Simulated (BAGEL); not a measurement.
**C3H5S− (SMILES C/C=C\[S-]): RI-MP2/cc-pVDZ (density fitting with qzvpp-jkfit)**

Aim: the energy change on altering one bond length of C3H5S− at RI-MP2/cc-pVDZ (density fitting with qzvpp-jkfit), from 2 runs. 

Program for the calculation: BAGEL 1.2.2.

2 further runs of the same task are left out: 2 set aside as unsound or not needed. Runs told in other sessions of the task aren't counted.

## 1. The structure to begin with

The species is C3H5S− (9 atoms), meant as a singlet with charge -1. SMILES: `C/C=C\[S-]`. The shape is that of a GFN2-xTB optimisation.

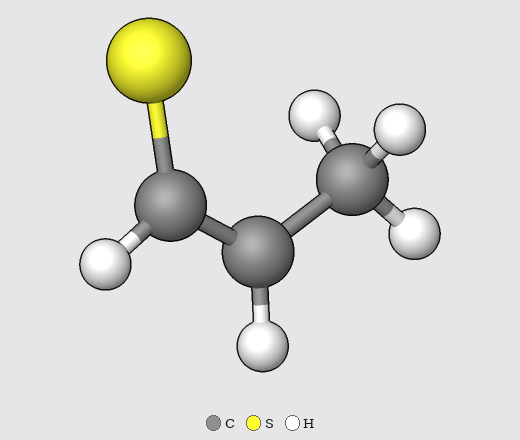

Viewed from a chosen angle; carbon grey, sulfur yellow, hydrogen white.

## 2. A single-point energy at RI-MP2/cc-pVDZ (density fitting with qzvpp-jkfit)

File calc.json:

```json
{ "bagel" : [

{
  "title" : "molecule",
  "basis" : "cc-pvdz.json",
  "df_basis" : "qzvpp-jkfit",
  "angstrom" : true,
  "geometry" : [
    { "atom" : "C", "xyz" : [   -0.024810,    0.977890,   -0.594420 ] },
    { "atom" : "C", "xyz" : [    0.582860,   -0.195150,    0.116670 ] },
    { "atom" : "C", "xyz" : [   -0.153720,   -1.153650,    0.701210 ] },
    { "atom" : "S", "xyz" : [   -1.856250,   -1.238310,    0.756600 ] },
    { "atom" : "H", "xyz" : [   -0.673770,    0.640950,   -1.407330 ] },
    { "atom" : "H", "xyz" : [   -0.653960,    1.558410,    0.086230 ] },
    { "atom" : "H", "xyz" : [    0.742920,    1.635550,   -1.008010 ] },
    { "atom" : "H", "xyz" : [    1.668020,   -0.250310,    0.148670 ] },
    { "atom" : "H", "xyz" : [    0.368710,   -1.975370,    1.200380 ] }
  ]
},
{
  "title" : "hf",
  "charge" : -1
},
{
  "title" : "mp2",
  "charge" : -1,
  "ncore" : 8
}

]}
```

The basis set cc-pVDZ is read from a file made from the Basis Set Exchange's data (not shown).

The run is started by

```sh
$ BAGEL_NUM_THREADS=1 BAGEL calc.json > calc.out
```

The program printed:

```text
* using 1 threads per process

  ===============================================================
  ===============================================================

  *** Geometry ***

  { "atom" : "C", "xyz" : [     -0.046884,      1.847944,     -1.123291 ] },
  { "atom" : "C", "xyz" : [      1.101446,     -0.368780,      0.220474 ] },
  { "atom" : "C", "xyz" : [     -0.290489,     -2.180083,      1.325095 ] },
  { "atom" : "S", "xyz" : [     -3.507804,     -2.340067,      1.429767 ] },
  { "atom" : "H", "xyz" : [     -1.273241,      1.211220,     -2.659468 ] },
  { "atom" : "H", "xyz" : [     -1.235805,      2.944968,      0.162951 ] },
  { "atom" : "H", "xyz" : [      1.403915,      3.090742,     -1.904863 ] },
  { "atom" : "H", "xyz" : [      3.152101,     -0.473017,      0.280946 ] },
  { "atom" : "H", "xyz" : [      0.696761,     -3.732908,      2.268389 ] },

  Number of auxiliary basis functions:      443

  Since a DF basis is specified, we compute 2- and 3-index integrals:
    o Being stored without compression. Storage requirement is 0.026 GB

  Number of basis functions:       85
  Number of electrons      :       39

    * METHOD: MOLECULE                             0.18

  *** RHF ***

  === Nuclear Repulsion ===
   141.7933846899

      * DIIS with orbital gradients will be used.

  === RHF iteration (cc-pvdz.json) ===
      0       -513.87900084          0.01545695           0.05
      1       -514.00660856          0.00762521           0.05
      2       -514.03373156          0.00173388           0.05
      3       -514.03581211          0.00037822           0.05
      4       -514.03595072          0.00010982           0.05
      5       -514.03596853          0.00004392           0.05
      6       -514.03597233          0.00001329           0.05
      7       -514.03597267          0.00000483           0.05
      8       -514.03597269          0.00000147           0.05
      9       -514.03597270          0.00000068           0.05
     10       -514.03597270          0.00000020           0.05
     11       -514.03597270          0.00000010           0.05
     12       -514.03597270          0.00000004           0.05
     13       -514.03597270          0.00000002           0.05
     14       -514.03597270          0.00000001           0.05
    * SCF iteration converged.

    * Permanent dipole moment:
           (   -1.273212,    -0.721374,     0.440919) a.u.

    * METHOD: HF                                   0.88

  *** RHF ***

  === Nuclear Repulsion ===
   141.7933846899

      * DIIS with orbital gradients will be used.

  === RHF iteration (cc-pvdz.json) ===
      0       -514.03597270          0.00000000           0.05
    * SCF iteration converged.

    * Permanent dipole moment:
           (   -1.273212,    -0.721374,     0.440919) a.u.

  === DF-MP2 calculation ===

    * freezing 8 orbitals
    * 3-index integral transformation done
    * assembly done

      MP2 correlation energy:   -0.5506945029      0.03

      MP2 total energy:       -514.5866672005

    * METHOD: MP2                                  0.15

  ===============================================================
```

Wall time 1.4 s (1 thread of Arm Neoverse V2, shared host); peak memory 0.11 GiB.

## 3. The distorted shape at the same level

File calc.json:

```json
{ "bagel" : [

{
  "title" : "molecule",
  "basis" : "cc-pvdz.json",
  "df_basis" : "qzvpp-jkfit",
  "angstrom" : true,
  "geometry" : [
    { "atom" : "C", "xyz" : [      -0.892980,       1.022020,      -0.620021 ] },
    { "atom" : "C", "xyz" : [      -0.285310,      -0.151020,       0.091069 ] },
    { "atom" : "C", "xyz" : [      -1.021890,      -1.109520,       0.675609 ] },
    { "atom" : "S", "xyz" : [      -2.724420,      -1.194180,       0.730999 ] },
    { "atom" : "H", "xyz" : [      -1.541940,       0.685080,      -1.432931 ] },
    { "atom" : "H", "xyz" : [      -1.522130,       1.602540,       0.060629 ] },
    { "atom" : "H", "xyz" : [      -0.125250,       1.679680,      -1.033611 ] },
    { "atom" : "H", "xyz" : [       1.668020,      -0.250310,       0.148670 ] },
    { "atom" : "H", "xyz" : [      -0.499460,      -1.931240,       1.174779 ] }
  ]
},

{
  "title" : "hf",
  "charge" : -1
},

{
  "title" : "mp2",
  "charge" : -1,
  "ncore" : 8
}

]}
```

The basis set cc-pVDZ is read from a file made from the Basis Set Exchange's data (not shown).

The run is started by

```sh
$ BAGEL_NUM_THREADS=1 BAGEL calc.json > calc.out
```

The program printed:

```text
* using 1 threads per process

  ===============================================================
  ===============================================================

  *** Geometry ***

  { "atom" : "C", "xyz" : [     -1.687488,      1.931338,     -1.171670 ] },
  { "atom" : "C", "xyz" : [     -0.539158,     -0.285386,      0.172095 ] },
  { "atom" : "C", "xyz" : [     -1.931092,     -2.096689,      1.276716 ] },
  { "atom" : "S", "xyz" : [     -5.148408,     -2.256673,      1.381388 ] },
  { "atom" : "H", "xyz" : [     -2.913844,      1.294614,     -2.707847 ] },
  { "atom" : "H", "xyz" : [     -2.876409,      3.028362,      0.114572 ] },
  { "atom" : "H", "xyz" : [     -0.236688,      3.174135,     -1.953242 ] },
  { "atom" : "H", "xyz" : [      3.152101,     -0.473017,      0.280946 ] },
  { "atom" : "H", "xyz" : [     -0.943843,     -3.649515,      2.220011 ] },

  Number of auxiliary basis functions:      443

  Since a DF basis is specified, we compute 2- and 3-index integrals:
    o Being stored without compression. Storage requirement is 0.026 GB

  Number of basis functions:       85
  Number of electrons      :       39

    * METHOD: MOLECULE                             0.18

  *** RHF ***

  === Nuclear Repulsion ===
   139.1726587033

      * DIIS with orbital gradients will be used.

  === RHF iteration (cc-pvdz.json) ===
      0       -513.71847491          0.01533282           0.05
      1       -513.85622538          0.00910516           0.05
      2       -513.89880530          0.00209793           0.05
      3       -513.90288669          0.00072763           0.05
      4       -513.90346854          0.00029002           0.05
      5       -513.90359004          0.00010744           0.05
      6       -513.90361358          0.00006340           0.06
      7       -513.90361901          0.00001339           0.05
      8       -513.90361936          0.00000553           0.04
      9       -513.90361941          0.00000148           0.04
     10       -513.90361942          0.00000073           0.05
     11       -513.90361942          0.00000024           0.05
     12       -513.90361942          0.00000014           0.04
     13       -513.90361942          0.00000004           0.04
     14       -513.90361942          0.00000002           0.04
     15       -513.90361942          0.00000001           0.04
    * SCF iteration converged.

    * Permanent dipole moment:
           (   -0.041766,    -0.716592,     0.436093) a.u.

    * METHOD: HF                                   0.86

  *** RHF ***

  === Nuclear Repulsion ===
   139.1726587033

      * DIIS with orbital gradients will be used.

  === RHF iteration (cc-pvdz.json) ===
      0       -513.90361942          0.00000000           0.04
    * SCF iteration converged.

    * Permanent dipole moment:
           (   -0.041765,    -0.716591,     0.436093) a.u.

  === DF-MP2 calculation ===

    * freezing 8 orbitals
    * 3-index integral transformation done
    * assembly done

      MP2 correlation energy:   -0.5625894036      0.04

      MP2 total energy:       -514.4662088237

    * METHOD: MP2                                  0.14

  ===============================================================
```

Run time: 1.4 s. Hardware: 1 thread of Arm Neoverse V2, shared host; peak memory 0.11 GiB.

## 4. Summary of results

Level: RI-MP2/cc-pVDZ (density fitting with qzvpp-jkfit), 8 core orbitals frozen.

| quantity | value |
| --- | --- |
| first shape: total energy | -514.58667 Eh |
| first shape: correlation energy (8 core orbitals frozen) | -550.7 mEh |
| distorted shape: total energy | -514.46621 Eh |
| distorted shape: correlation energy (8 core orbitals frozen) | -562.6 mEh |
| energy change with the C2–H8 bond stretched from 1.087 to 1.957 Å | 3.278 eV |

In words: With the C2–H8 bond stretched from 1.087 to 1.957 Å the energy rises by 3.28 eV (316 kJ/mol). The first shape isn't relaxed at this level, so the change isn't measured from a minimum.
